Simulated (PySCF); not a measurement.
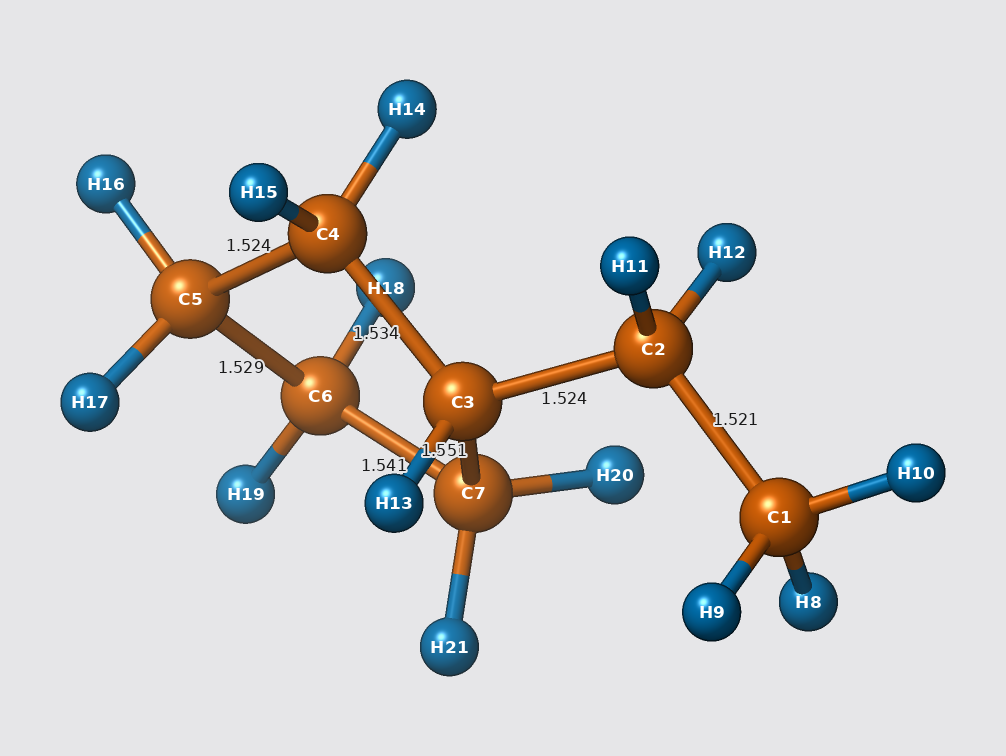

Bond lengths are marked in Å; every bond is drawn as one stick. Computed geometry: PBE0-D3(BJ)/def2-SVP optimisation. No frequency run is at hand to confirm it as a minimum.

### Which of the marked bonds are single, double, triple or aromatic?

C1–C2 single; C2–C3 single; C3–C4 single; C3–C7 single; C4–C5 single; C5–C6 single; C6–C7 single.

### Give the structure as SMILES.

CCC1CCCC1

Run time: the PBE0-D3(BJ)/def2-SVP geometry optimisation behind this (21 atoms in its input) took 32 s of wall time on one thread (processor not recorded).
